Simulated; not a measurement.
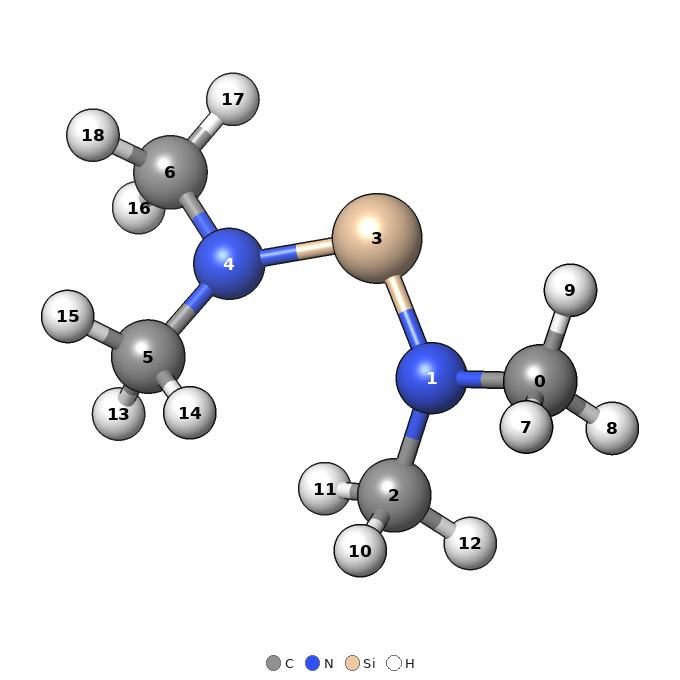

The structure as it stands in the input. Atoms are numbered from 0, in the order of the input.

Input file:

```yaml
crystal:
  periodic: [false, false, false]
  atoms:
    - {symbol: C, position_ang: [2.771011, -0.292067, -0.382329]}
    - {symbol: N, position_ang: [1.327259, -0.339148, -0.318803]}
    - {symbol: C, position_ang: [0.822639, -1.676420, -0.124126]}
    - {symbol: Si, position_ang: [0.479190, 1.128000, -0.666267]}
    - {symbol: N, position_ang: [-1.098441, 0.885257, 0.000548]}
    - {symbol: C, position_ang: [-1.521783, 0.047734, 1.096075]}
    - {symbol: C, position_ang: [-2.152362, 1.751802, -0.478013]}
    - {symbol: H, position_ang: [3.227504, -0.558208, 0.579917]}
    - {symbol: H, position_ang: [3.159724, -0.985142, -1.139961]}
    - {symbol: H, position_ang: [3.101636, 0.718262, -0.639325]}
    - {symbol: H, position_ang: [1.025600, -2.060008, 0.885426]}
    - {symbol: H, position_ang: [-0.251650, -1.714282, -0.297857]}
    - {symbol: H, position_ang: [1.300538, -2.364671, -0.833282]}
    - {symbol: H, position_ang: [-2.223162, -0.736714, 0.779467]}
    - {symbol: H, position_ang: [-0.666229, -0.427050, 1.573910]}
    - {symbol: H, position_ang: [-2.035057, 0.653038, 1.854454]}
    - {symbol: H, position_ang: [-2.966068, 1.180592, -0.943563]}
    - {symbol: H, position_ang: [-1.757650, 2.441434, -1.229501]}
    - {symbol: H, position_ang: [-2.584400, 2.343492, 0.339730]}
basis:
  gaussian: {orbitals: def2-SVP}
hamiltonian: {xc: {name: PBE}}
md: {timestep: 0.5 fs, n_steps: 20, ensemble: nve, temperature: 500, initial_velocities: maxwell_boltzmann, seed: 948}
```

It was started with:

```sh
dft run in.yaml --threads 2 --pin off --events-out ev --progress --plain --max-ram 32768MiB --backend cpu
```

Output (its end):

```
mean field -15179.22463595 eV, -557.8262165233 hartree, gradient 2.9e-5 eV, S^2 0.000000; 1 other end points of the search recorded, 0 dependent functions left out
the calculation of the forces begins
reference -15179.22467562 eV, -557.8262179810 hartree; 32, 32 occupied and 130, 130 virtual orbitals, 1868 factors
md step    20: t =    10.00 fs  T =   317.5 K  F+E_penalty+E_count = -15179.22463595 eV  E_kin = 0.697600 eV  conserved = -15178.52703618 eV  (33 SCF iters)
Total energy: -15179.22467562 eV, -557.8262179810 hartree
Atom 0 at     2.788566    -0.277208    -0.311787 Å, force    -0.968921     0.252662    -3.306048 eV/Å
Atom 1 at     1.320057    -0.385143    -0.436489 Å, force     0.694274     0.387906     1.377099 eV/Å
Atom 2 at     0.840264    -1.700366    -0.058249 Å, force    -0.093802     0.107293    -0.673165 eV/Å
Atom 3 at     0.434466     1.149223    -0.687365 Å, force     1.555779    -0.236192    -0.557023 eV/Å
Atom 4 at    -1.115048     0.851111    -0.026748 Å, force     0.220625     0.394185     0.347421 eV/Å
Atom 5 at    -1.504349     0.042281     1.087113 Å, force    -0.177205    -0.353942    -0.724372 eV/Å
Atom 6 at    -2.101362     1.803593    -0.438649 Å, force     0.000836     0.258888     0.683196 eV/Å
Atom 7 at     3.206672    -0.726961     0.542436 Å, force     0.553802    -0.655870     2.085731 eV/Å
Atom 8 at     3.277765    -0.810697    -1.180635 Å, force    -0.103355     0.042792     0.262558 eV/Å
Atom 9 at     3.103968     0.768836    -0.431381 Å, force     0.096247     0.338425     0.256796 eV/Å
Atom 10 at     1.094978    -2.080026     0.950387 Å, force     0.284666     0.260154     0.335397 eV/Å
Atom 11 at    -0.243127    -1.720883    -0.137416 Å, force    -0.643033    -0.128235    -0.088743 eV/Å
Atom 12 at     1.212647    -2.450719    -0.774417 Å, force     0.223511    -0.380194    -0.239386 eV/Å
Atom 13 at    -1.988732    -0.882022     0.769241 Å, force    -0.329371    -0.819980    -0.135680 eV/Å
Atom 14 at    -0.648622    -0.202868     1.689285 Å, force     0.812292    -0.355611     0.738786 eV/Å
Atom 15 at    -2.245475     0.538552     1.694227 Å, force    -0.603041     0.717394     0.736882 eV/Å
Atom 16 at    -2.878717     1.246541    -0.919083 Å, force    -1.426101    -0.229473    -0.917726 eV/Å
Atom 17 at    -1.691722     2.576516    -1.101046 Å, force     0.177493     0.120946    -0.413760 eV/Å
Atom 18 at    -2.526546     2.312913     0.442518 Å, force    -0.274697     0.278853     0.232040 eV/Å
Dipole moment:    -0.213286    -0.285301     0.308542 e Å
```

The calculation finished and met its thresholds.

Timing: the calculation behind this (19 atoms in its input) took 87 s on 2 threads of AMD EPYC 7R13. The host was shared, so the time is rough. The program was a development build.
